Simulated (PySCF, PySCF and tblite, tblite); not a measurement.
**C₆H₆Cl₂: a path driven as rotation about a bond, and NMR exchange**

How fast is rotation about a bond in C₆H₆Cl₂ (`ClC(Cl)C1C=CC=C1`), and when do the exchanging lines merge?

Programs: PySCF 2.14.0 with density-fitted response routines of our own, and tblite 0.8.0. All values are computed, except where a source is named. Atoms count from 0 throughout.

## 1. The molecule as given

14 atoms, charge 0, multiplicity 1; geometry from: force field or distance geometry start.

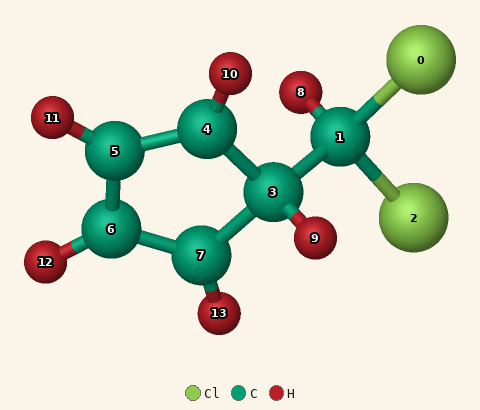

The starting geometry (chlorine green, carbon teal, hydrogen red), atoms numbered.

## 2. GFN2-xTB relaxation, start minimum

What the job is given:

```
{"job": {"xc": "GFN2-xTB", "basis": "xTB", "kind": "relax"}, "charge": 0, "multiplicity": 1}
Cl     2.897300     1.079100    -0.212400
C      1.704800    -0.258900    -0.346700
Cl     2.541000    -1.766800     0.205100
C      0.443200     0.024400     0.491200
C     -0.335300     1.232200     0.040700
C     -1.586800     0.884300    -0.312500
C     -1.758100    -0.523100    -0.108600
C     -0.615200    -1.051400     0.370200
H      1.477800    -0.391100    -1.397600
H      0.698500     0.137200     1.564000
H      0.058100     2.237900    -0.001000
H     -2.359700     1.545400    -0.664400
H     -2.687700    -1.053800    -0.277800
H     -0.478500    -2.095900     0.627600
```

On the command line:

```bash
> OMP_NUM_THREADS=1 python ens_run.py task.json out
```

One launch serves the whole session.

Standard output:

```text
step      E/eV     max force
  0    -679.16155    0.803
  1    -679.19209    0.380
  2    -679.20441    0.268
  3    -679.21718    0.310
  4    -679.22312    0.218
  5    -679.22792    0.228
  6    -679.23275    0.261
  7    -679.23720    0.187
  8    -679.23916    0.120
  9    -679.23982    0.061
 10    -679.24012    0.047
 11    -679.24046    0.049
 12    -679.24068    0.040
 13    -679.24085    0.031
 14    -679.24097    0.031
 15    -679.24108    0.033
 16    -679.24116    0.029
 17    -679.24121    0.021
 18    -679.24124    0.014
 19    -679.24125    0.012
 20    -679.24126    0.008
 21    -679.24127    0.006
 22    -679.24128    0.004
 23    -679.24128    0.006
 24    -679.24128    0.004
 25    -679.24128    0.003
 26    -679.24129    0.002
```

Gain 0.080 eV; displacement 0.05 Å root mean square.

## 3. Relaxed scan, rotation

What the job is given:

```
{"job": {"xc": "GFN2-xTB", "basis": "xTB", "coordinate": [["t", [0, 1, 3, 4], 0.1111111111111111], ["t", [0, 1, 3, 7], 0.1111111111111111], ["t", [0, 1, 3, 9], 0.1111111111111111], ["t", [2, 1, 3, 4], 0.1111111111111111], ["t", [2, 1, 3, 7], 0.1111111111111111], ["t", [2, 1, 3, 9], 0.1111111111111111], ["t", [8, 1, 3, 4], 0.1111111111111111], ["t", [8, 1, 3, 7], 0.1111111111111111], ["t", [8, 1, 3, 9], 0.1111111111111111]], "kind": "drive"}, "charge": 0, "multiplicity": 1}
Cl     2.830602     1.090375    -0.193112
C      1.674795    -0.256617    -0.325069
Cl     2.474934    -1.749550     0.222061
C      0.424664     0.019348     0.493860
C     -0.321982     1.235224     0.018728
C     -1.573882     0.892115    -0.300481
C     -1.751828    -0.533424    -0.092737
C     -0.609082    -1.063825     0.354018
H      1.440503    -0.382120    -1.383913
H      0.710690     0.137102     1.544951
H      0.129217     2.207712    -0.026165
H     -2.348844     1.546261    -0.656570
H     -2.673429    -1.054606    -0.277765
H     -0.407037    -2.088467     0.600028
```

Standard output:

```text
point  coordinate     E/eV
  0     34.600     -679.21426
  1     49.400     -679.15277
  2     64.600     -679.09656
  3     80.000     -679.07845
  4     95.400     -679.10430
  5    110.500     -679.15810
  6    125.300     -679.20857
  7    139.900     -679.22484
```

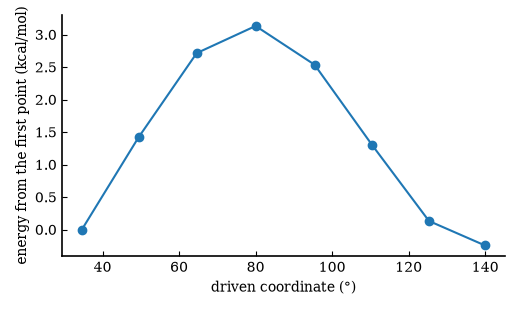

Energy along the scan.

## 4. Nudged elastic band, leg 1

What the job is given:

```
{"job": {"xc": "GFN2-xTB", "basis": "xTB", "kind": "neb"}, "charge": 0, "multiplicity": 1}
Cl     2.830602     1.090375    -0.193112
C      1.674795    -0.256617    -0.325069
Cl     2.474934    -1.749550     0.222061
C      0.424664     0.019348     0.493860
C     -0.321982     1.235224     0.018728
C     -1.573882     0.892115    -0.300481
C     -1.751828    -0.533424    -0.092737
C     -0.609082    -1.063825     0.354018
H      1.440503    -0.382120    -1.383913
H      0.710690     0.137102     1.544951
H      0.129217     2.207712    -0.026165
H     -2.348844     1.546261    -0.656570
H     -2.673429    -1.054606    -0.277765
H     -0.407037    -2.088467     0.600028
```

Standard output:

```text
image   E - E0 / eV
  0       0.0000
  1       0.0506
  2       0.1378
  3       0.1607
  4       0.1051
  5       0.0381
  6       0.0144
```

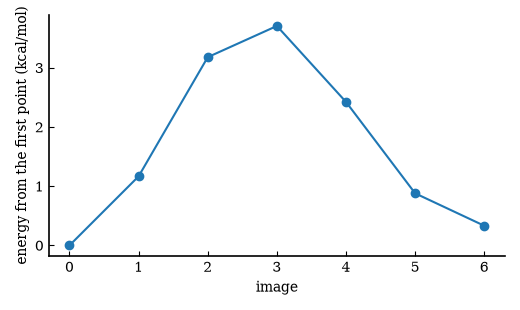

Energy along the band.

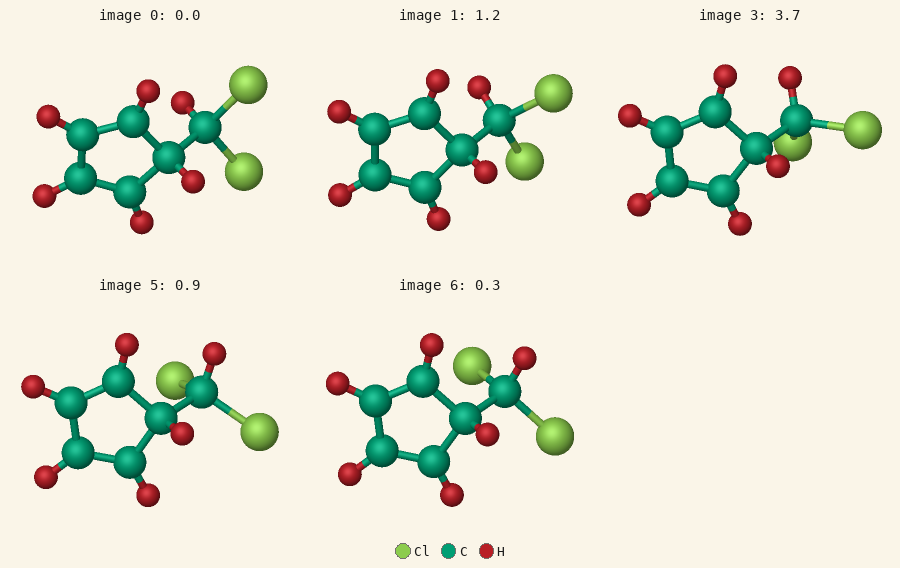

Images along the band, with energies in kcal/mol.

## 5. Saddle search, leg 1

What the job is given:

```
{"job": {"xc": "GFN2-xTB", "basis": "xTB", "kind": "saddle"}, "charge": 0, "multiplicity": 1}
Cl     3.157667     0.128328     0.772123
C      1.751079    -0.137866    -0.292167
Cl     1.833001    -1.802343    -0.918083
C      0.432624     0.159913     0.427677
C     -0.411999     1.197807    -0.262332
C     -1.656702     0.735566    -0.410894
C     -1.728035    -0.621231     0.100867
C     -0.532242    -0.984870     0.572956
H      1.888246     0.516976    -1.154455
H      0.665314     0.528470     1.434325
H     -0.027557     2.162244    -0.536170
H     -2.493998     1.259539    -0.835414
H     -2.619945    -1.219775     0.085793
H     -0.257455    -1.922757     1.015772
```

Standard output:

```text
step      E/eV     max force
  0    -679.08060   0.0264
  1    -679.07886   0.0559
  2    -679.08013   0.0215
  3    -679.07907   0.0277
  4    -679.07895   0.0177
  5    -679.07897   0.0000
lowest wavenumbers (cm-1): -57.2 103.0 201.1 229.7 263.0 356.7
```

Point group C1; 1 imaginary mode, 57i cm⁻¹, carried by Cl2, Cl0, C4, C7. Steps downhill from it reached both ends.

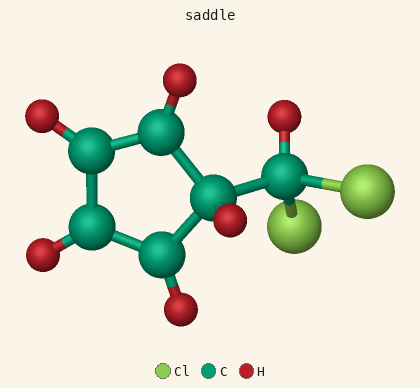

The saddle point.

## 6. Shieldings, start: PBE0/pcSseg-1

What the job is given:

```
{"job": {"kind": "nmr", "xc": "PBE0", "basis": "pcSseg-1", "pop": false}, "charge": 0, "multiplicity": 1}
Cl     2.830602     1.090375    -0.193112
C      1.674795    -0.256617    -0.325069
Cl     2.474934    -1.749550     0.222061
C      0.424664     0.019348     0.493860
C     -0.321982     1.235224     0.018728
C     -1.573882     0.892115    -0.300481
C     -1.751828    -0.533424    -0.092737
C     -0.609082    -1.063825     0.354018
H      1.440503    -0.382120    -1.383913
H      0.710690     0.137102     1.544951
H      0.129217     2.207712    -0.026165
H     -2.348844     1.546261    -0.656570
H     -2.673429    -1.054606    -0.277765
H     -0.407037    -2.088467     0.600028
```

Standard output:

```text
coarse grid: 13488 points
cycle   1  E = -1151.8523222929  dE =  1.277e+00  |g| = 4.732e-01  |ddm| = 3.580e+00
cycle   2  E = -1151.7972403624  dE =  5.508e-02  |g| = 6.972e-01  |ddm| = 1.071e+00
cycle   3  E = -1151.9097265318  dE = -1.125e-01  |g| = 8.839e-02  |ddm| = 6.802e-01
cycle   4  E = -1151.9112121020  dE = -1.486e-03  |g| = 4.743e-02  |ddm| = 1.285e-01
cycle   5  E = -1151.9117350806  dE = -5.230e-04  |g| = 1.437e-02  |ddm| = 5.374e-02
cycle   6  E = -1151.9117833950  dE = -4.831e-05  |g| = 3.467e-03  |ddm| = 1.409e-02
cycle   7  E = -1151.9117863684  dE = -2.973e-06  |g| = 9.945e-04  |ddm| = 4.739e-03
final grid: 122976 points
cycle   8  E = -1151.9588026874  dE = -3.977e-05  |g| = 8.114e-03  |ddm| = 3.575e-02
cycle   9  E = -1151.9587960293  dE =  6.658e-06  |g| = 9.366e-03  |ddm| = 1.707e-02
cycle  10  E = -1151.9588184219  dE = -2.239e-05  |g| = 1.369e-03  |ddm| = 1.034e-02
cycle  11  E = -1151.9588187681  dE = -3.461e-07  |g| = 4.249e-04  |ddm| = 1.799e-03
cycle  12  E = -1151.9588188101  dE = -4.203e-08  |g| = 9.178e-05  |ddm| = 4.243e-04
cycle  13  E = -1151.9588188118  dE = -1.659e-09  |g| = 4.532e-05  |ddm| = 1.239e-04
cycle  14  E = -1151.9588188123  dE = -5.091e-10  |g| = 8.711e-06  |ddm| = 4.264e-05
converged SCF energy = -1151.9588188123

GIAO shielding tensors (ppm)
atom      isotropic    diamagn.    paramagn.     s11        s22        s33       span
  0 Cl     655.409    1145.296    -489.887    357.235    597.873   1011.119    653.885
  1 C      100.351     242.280    -141.929     55.258    122.016    123.778     68.520
  2 Cl     655.202    1145.298    -490.096    356.873    597.567   1011.166    654.293
  3 C      117.380     246.944    -129.565    101.252    120.349    130.538     29.287
  4 C       41.618     252.152    -210.534    -64.837     42.313    147.378    212.214
  5 C       44.711     252.148    -207.437    -60.832     49.772    145.194    206.026
  6 C       44.727     252.145    -207.418    -60.808     49.778    145.211    206.019
  7 C       41.606     252.153    -210.547    -64.844     42.301    147.360    212.204
  8 H       26.575      27.292      -0.717     24.682     25.907     29.136      4.455
  9 H       28.004      28.577      -0.574     26.018     26.332     31.661      5.643
 10 H       24.970      30.678      -5.708     22.288     23.572     29.049      6.761
 11 H       24.960      30.420      -5.459     23.404     23.664     27.813      4.409
 12 H       24.961      30.422      -5.460     23.404     23.666     27.814      4.410
 13 H       24.970      30.681      -5.711     22.288     23.566     29.056      6.768
```

It took 27 s on 1 thread of Arm Neoverse V2, shared host; peak memory 0.83 GiB.

This run: HOMO -6.91 eV, LUMO -1.28 eV; dipole 2.18 D.

## 7. Shieldings, saddle of leg 1: PBE0/pcSseg-1

What the job is given:

```
{"job": {"kind": "nmr", "xc": "PBE0", "basis": "pcSseg-1", "pop": false}, "charge": 0, "multiplicity": 1}
Cl     3.161733     0.240059     0.717599
C      1.745620    -0.141543    -0.299417
Cl     1.884782    -1.830368    -0.841998
C      0.431716     0.142115     0.435922
C     -0.402282     1.199337    -0.236313
C     -1.647945     0.746948    -0.406476
C     -1.736167    -0.614770     0.089718
C     -0.544174    -0.997055     0.556542
H      1.836084     0.473352    -1.196784
H      0.669367     0.479005     1.452260
H     -0.007415     2.163090    -0.497440
H     -2.474132     1.280904    -0.839514
H     -2.636403    -1.201271     0.070102
H     -0.280784    -1.939804     0.995798
```

Standard output:

```text
coarse grid: 13488 points
cycle   1  E = -1151.8373240069  dE =  1.274e+00  |g| = 4.870e-01  |ddm| = 3.580e+00
cycle   2  E = -1151.7743230004  dE =  6.300e-02  |g| = 7.296e-01  |ddm| = 1.144e+00
cycle   3  E = -1151.8984733193  dE = -1.242e-01  |g| = 9.175e-02  |ddm| = 7.332e-01
cycle   4  E = -1151.9000829751  dE = -1.610e-03  |g| = 4.871e-02  |ddm| = 1.326e-01
cycle   5  E = -1151.9006350316  dE = -5.521e-04  |g| = 1.467e-02  |ddm| = 5.482e-02
cycle   6  E = -1151.9006857529  dE = -5.072e-05  |g| = 3.614e-03  |ddm| = 1.441e-02
cycle   7  E = -1151.9006889871  dE = -3.234e-06  |g| = 9.330e-04  |ddm| = 4.700e-03
final grid: 122976 points
cycle   8  E = -1151.9475062617  dE = -4.040e-05  |g| = 7.936e-03  |ddm| = 3.520e-02
cycle   9  E = -1151.9474997109  dE =  6.551e-06  |g| = 9.201e-03  |ddm| = 1.668e-02
cycle  10  E = -1151.9475212421  dE = -2.153e-05  |g| = 1.358e-03  |ddm| = 1.017e-02
cycle  11  E = -1151.9475215775  dE = -3.354e-07  |g| = 4.610e-04  |ddm| = 1.799e-03
cycle  12  E = -1151.9475216279  dE = -5.040e-08  |g| = 9.597e-05  |ddm| = 4.779e-04
cycle  13  E = -1151.9475216297  dE = -1.851e-09  |g| = 4.677e-05  |ddm| = 1.215e-04
cycle  14  E = -1151.9475216303  dE = -5.457e-10  |g| = 7.650e-06  |ddm| = 4.252e-05
converged SCF energy = -1151.9475216303

GIAO shielding tensors (ppm)
atom      isotropic    diamagn.    paramagn.     s11        s22        s33       span
  0 Cl     621.731    1144.915    -523.185    280.791    581.922   1002.480    721.689
  1 C      103.945     240.852    -136.907     65.467    117.011    129.358     63.891
  2 Cl     632.603    1145.297    -512.694    289.347    635.940    972.523    683.176
  3 C      117.184     245.517    -128.333     92.687    120.046    138.819     46.132
  4 C       43.107     253.097    -209.990    -66.287     49.786    145.823    212.111
  5 C       46.387     252.090    -205.703    -57.360     51.075    145.445    202.805
  6 C       48.906     252.059    -203.153    -51.647     52.410    145.954    197.601
  7 C       41.202     251.405    -210.203    -67.441     41.948    149.101    216.542
  8 H       25.514      27.278      -1.765     22.899     23.972     29.670      6.771
  9 H       27.875      28.537      -0.661     23.555     27.749     32.321      8.766
 10 H       25.135      31.007      -5.872     22.394     25.315     27.697      5.303
 11 H       25.115      30.376      -5.260     23.524     23.922     27.899      4.375
 12 H       25.169      30.343      -5.174     23.455     23.970     28.081      4.626
 13 H       24.674      30.577      -5.904     21.748     24.223     28.051      6.303
```

Run time: 25 s. Hardware: 1 thread of Arm Neoverse V2, shared host; peak memory 0.84 GiB.

In short: HOMO -6.77 eV, LUMO -1.26 eV; dipole 2.08 D.

## 8. Shieldings, end: PBE0/pcSseg-1

What the job is given:

```
{"job": {"kind": "nmr", "xc": "PBE0", "basis": "pcSseg-1", "pop": false}, "charge": 0, "multiplicity": 1}
Cl     2.784857    -1.007128     0.852588
C      1.740536    -0.073702    -0.245252
Cl     1.402214    -1.043067    -1.697706
C      0.444092     0.319903     0.445748
C     -0.452685     1.138072    -0.442588
C     -1.644534     0.541714    -0.540219
C     -1.634805    -0.687263     0.233786
C     -0.437272    -0.843116     0.805365
H      2.312945     0.798941    -0.567037
H      0.707211     0.885818     1.347268
H     -0.131283     2.053898    -0.901509
H     -2.494164     0.889860    -1.098917
H     -2.476227    -1.351171     0.311545
H     -0.099762    -1.648123     1.429713
```

Standard output:

```text
coarse grid: 13488 points
cycle   1  E = -1151.8462949964  dE =  1.286e+00  |g| = 4.869e-01  |ddm| = 3.573e+00
cycle   2  E = -1151.7832059035  dE =  6.309e-02  |g| = 7.285e-01  |ddm| = 1.172e+00
cycle   3  E = -1151.9076533970  dE = -1.244e-01  |g| = 9.368e-02  |ddm| = 7.452e-01
cycle   4  E = -1151.9092904976  dE = -1.637e-03  |g| = 5.100e-02  |ddm| = 1.335e-01
cycle   5  E = -1151.9098979830  dE = -6.075e-04  |g| = 1.419e-02  |ddm| = 5.636e-02
cycle   6  E = -1151.9099450063  dE = -4.702e-05  |g| = 3.706e-03  |ddm| = 1.405e-02
cycle   7  E = -1151.9099483871  dE = -3.381e-06  |g| = 9.183e-04  |ddm| = 4.830e-03
final grid: 122976 points
cycle   8  E = -1151.9565959563  dE = -3.916e-05  |g| = 7.921e-03  |ddm| = 3.498e-02
cycle   9  E = -1151.9565894985  dE =  6.458e-06  |g| = 9.196e-03  |ddm| = 1.685e-02
cycle  10  E = -1151.9566107900  dE = -2.129e-05  |g| = 1.359e-03  |ddm| = 1.016e-02
cycle  11  E = -1151.9566111147  dE = -3.246e-07  |g| = 5.148e-04  |ddm| = 1.882e-03
cycle  12  E = -1151.9566111795  dE = -6.480e-08  |g| = 1.007e-04  |ddm| = 5.355e-04
cycle  13  E = -1151.9566111816  dE = -2.169e-09  |g| = 4.269e-05  |ddm| = 1.207e-04
cycle  14  E = -1151.9566111821  dE = -4.393e-10  |g| = 7.426e-06  |ddm| = 3.837e-05
converged SCF energy = -1151.9566111821

GIAO shielding tensors (ppm)
atom      isotropic    diamagn.    paramagn.     s11        s22        s33       span
  0 Cl     669.561    1145.352    -475.791    370.976    618.572   1019.134    648.158
  1 C      101.567     243.423    -141.856     66.965    112.956    124.781     57.816
  2 Cl     717.433    1145.525    -428.092    430.235    656.253   1065.811    635.576
  3 C      120.125     246.960    -126.835    106.241    121.437    132.697     26.456
  4 C       44.951     252.381    -207.430    -58.883     45.238    148.499    207.382
  5 C       43.599     251.578    -207.979    -62.856     48.340    145.313    208.168
  6 C       43.728     251.411    -207.683    -64.386     48.559    147.011    211.397
  7 C       41.937     251.794    -209.857    -64.691     36.811    153.691    218.382
  8 H       25.510      28.219      -2.709     21.320     24.971     30.240      8.920
  9 H       28.140      29.055      -0.915     23.862     26.259     34.299     10.438
 10 H       25.405      31.157      -5.752     23.134     25.328     27.752      4.617
 11 H       24.914      30.141      -5.227     23.189     23.797     27.757      4.568
 12 H       24.817      30.143      -5.326     22.845     23.725     27.883      5.038
 13 H       24.725      30.429      -5.704     21.860     24.082     28.232      6.372
```

Run time: 24 s. Hardware: 1 thread of Arm Neoverse V2, shared host; peak memory 0.84 GiB.

In short: HOMO -6.76 eV, LUMO -1.16 eV; dipole 2.04 D.

## 9. The path in numbers

What the job is given:

```
{"job": {"smiles": "ClC(Cl)C1C=CC=C1", "charge": 0, "mult": 1, "motion": "rotation", "what": "crowded single bond", "atoms": [1, 3], "drives": [{"terms": [["t", [0, 1, 3, 4], 0.1111111111111111], ["t", [0, 1, 3, 7], 0.1111111111111111], ["t", [0, 1, 3, 9], 0.1111111111111111], ["t", [2, 1, 3, 4], 0.1111111111111111], ["t", [2, 1, 3, 7], 0.1111111111111111], ["t", [2, 1, 3, 9], 0.1111111111111111], ["t", [8, 1, 3, 4], 0.1111111111111111], ["t", [8, 1, 3, 7], 0.1111111111111111], ["t", [8, 1, 3, 9], 0.1111111111111111]], "by": 120, "n": 8}], "study": "path", "level": {"kind": "nmr", "xc": "PBE0", "basis": "pcSseg-1"}, "fields": [100, 500, 700], "first": 5, "seed": 472, "kind": "path"}, "charge": 0, "multiplicity": 1}
Cl     2.830602     1.090375    -0.193112
C      1.674795    -0.256617    -0.325069
Cl     2.474934    -1.749550     0.222061
C      0.424664     0.019348     0.493860
C     -0.321982     1.235224     0.018728
C     -1.573882     0.892115    -0.300481
C     -1.751828    -0.533424    -0.092737
C     -0.609082    -1.063825     0.354018
H      1.440503    -0.382120    -1.383913
H      0.710690     0.137102     1.544951
H      0.129217     2.207712    -0.026165
H     -2.348844     1.546261    -0.656570
H     -2.673429    -1.054606    -0.277765
H     -0.407037    -2.088467     0.600028
```

Standard output:

```text
stationary points (kcal/mol above the start)
  n  kind          group   xTB      DFT    lowest mode
  0  minimum      Cs       0.00     0.00      64.8
  1  saddle       C1       3.74     7.16     -57.2
  2  minimum      C1       0.33     1.07      64.2

GFN2-xTB energies: T/K, barrier G, reaction G (kcal/mol), k forward, k back (1/s)
 150.00     3.90     0.31   1.28e+07   1.82e+07
 200.00     4.02     0.33   3.33e+08   3.79e+08
 250.00     4.16     0.35    2.4e+09    2.4e+09
 298.15     4.30     0.37   8.71e+09   8.07e+09
 350.00     4.47     0.39   2.37e+10   2.08e+10
 400.00     4.63     0.41   4.91e+10   4.13e+10
 500.00     4.98     0.47   1.38e+11    1.1e+11

PBE0/pcSseg-1 + D3(BJ) energies: T/K, barrier G, reaction G (kcal/mol), k forward, k back (1/s)
 150.00     7.32     1.05        135    2.3e+03
 200.00     7.44     1.07   6.16e+04   4.51e+05
 250.00     7.58     1.08   2.48e+06    1.1e+07
 298.15     7.72     1.10   2.73e+07   8.81e+07
 350.00     7.88     1.13   1.75e+08   4.42e+08
 400.00     8.05     1.15   6.68e+08   1.42e+09
 500.00     8.40     1.20   4.44e+09   7.47e+09
```

Barriers by level (kcal/mol; entropies in cal/(mol K)). Zero-point and thermal terms come from xTB in every row. ΔG‡ leaves symmetry out; the rate counts equivalent paths (a factor of 2); effective ΔG‡, where given, is the barrier that would give that rate by Eyring's equation alone:

```csv
level,ΔE‡,with zero-point,ΔH‡,ΔS‡,ΔG‡ (298 K),ΔE of reaction,k at 298 K (1/s),effective ΔG‡
GFN2-xTB,3.74,3.68,3.13,-3.9,4.30,0.33,8.7e+09,3.89
PBE0/pcSseg-1 + D3(BJ),7.16,7.10,6.55,-3.9,7.72,1.07,2.7e+07,7.31
```

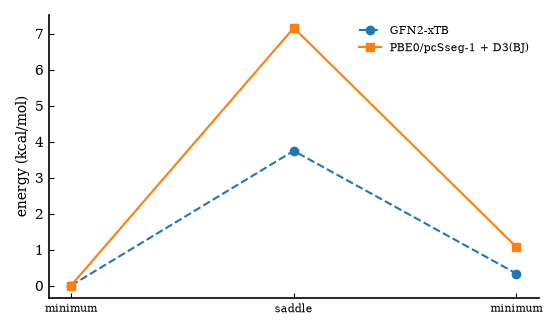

The xTB stationary points, at both levels.

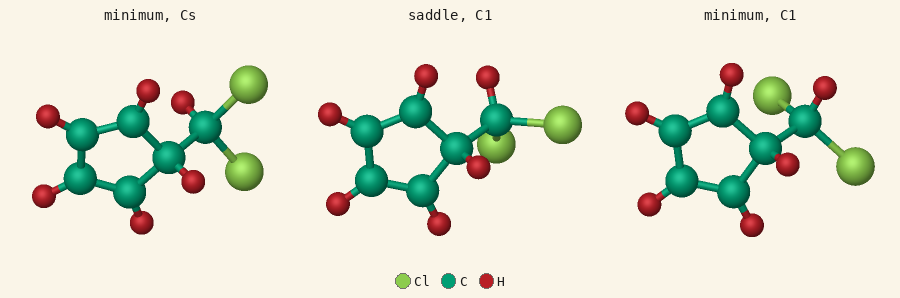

The stationary points in order.

Sites that the driver pairs across this motion, and where their lines would merge (no couplings; faster rotations or exchange between molecules can average them sooner):

| nucleus | sites: shielding (ppm) | proton frequency (MHz) | spread (Hz) | coalescence (K) | lines at 298 K |
| --- | --- | --- | --- | --- | --- |
| $^{1}$H | H8: 26.57; H8 (end): 25.51 | 700 | 745 | not given | – |
| $^{13}$C | C4, C7: 41.6; C4 (end): 45.0; C7 (end): 41.9 | 700 | 588 | not given | – |
| $^{13}$C | C3: 117.4; C3 (end): 120.1 | 700 | 483 | not given | – |
| $^{1}$H | H10, H13: 24.97; H10 (end): 25.41; H13 (end): 24.73 | 700 | 476 | not given | – |
| $^{13}$C | C1: 100.4; C1 (end): 101.6 | 700 | 214 | not given | – |
| $^{13}$C | C5, C6: 44.7; C5 (end): 43.6; C6 (end): 43.7 | 700 | 197 | not given | – |
| $^{1}$H | H11, H12: 24.96; H11 (end): 24.91; H12 (end): 24.82 | 700 | 100 | not given | – |
| $^{1}$H | H9: 28.00; H9 (end): 28.14 | 700 | 96 | not given | – |

A dash: the driver gave no coalescence for this row (it judged the minor form too scarce).

Rows that set an atom against itself at the end compare its shielding in the two forms.

## 10. What came out

| quantity | value |
| --- | --- |
| barrier (PBE0/pcSseg-1 + D3(BJ)) | ΔE‡ 7.2, ΔG‡(298 K) 7.7 kcal/mol |
| barrier (GFN2-xTB) | ΔE‡ 3.7 kcal/mol |
| rate at 298 K | 2.7e+07 s⁻¹ |
| end of the path | 1.1 kcal/mol from the start |

What this shows: The barrier is 7.2 kcal/mol at the DFT level (xTB: 3.7); with thermal terms and the count of paths the DFT value gives a rate of 2.7e+07 s⁻¹ at 298 K. An error of 1.4 kcal/mol changes that rate tenfold.
